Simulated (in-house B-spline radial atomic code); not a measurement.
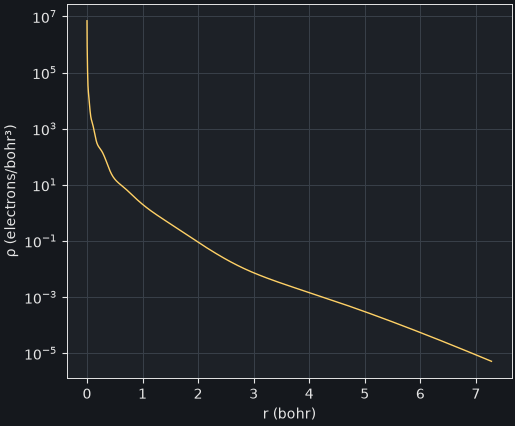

The californium ion Cf²⁺ in the configuration [Kr] 4d10 4f14 5s2 5p5 5d10 5f10 6s2 6p6 7s1 (5p1/2: 2, 5p3/2: 3, 5f5/2: 4.2857, 5f7/2: 5.7143). The calculation used an in-house B-spline radial code at this level: Dirac-Hartree-Fock, average of configuration, Fermi nucleus, basis-set limit.

```
Z = 98
electrons = 96.0
configuration = 1s2 2s2 2p6 3s2 3p6 3d10 4s2 4p6 4d10 4f14 5s2 5p-2 5p+3 5d10 5f10 6s2 6p6 7s1
hamiltonian = dirac
method = hf
spin_polarised = False
nucleus = fermi
rms_radius = 5.843482606682491
mass_number = 251
atomic_mass = 251.079587171
speed_of_light = 137.035999084
```

The plot shows the electron density ρ(r) on a logarithmic scale.

Read the plot.

Answer. The density falls from 7.0×10⁶ electrons/bohr³ at the inner end (r = 0.00020 bohr) to 0.001 at r = 4.24 bohr, a common measure of the size of an atom or ion. The highest occupied orbital, 7s (⟨r⟩ = 3.32 bohr, −19.4 eV), is also the most diffuse and sets the fall-off far out: over the last part drawn ln ρ falls by 1.8 per bohr, against 2√(−2ε) = 2.4 for the pure exponential. The steps in the slope mark the shells; the radial density has its minima at 0.017, 0.067 and 0.19 bohr.

Run time: the calculation behind this took 2.2 s on one thread (processor not recorded).
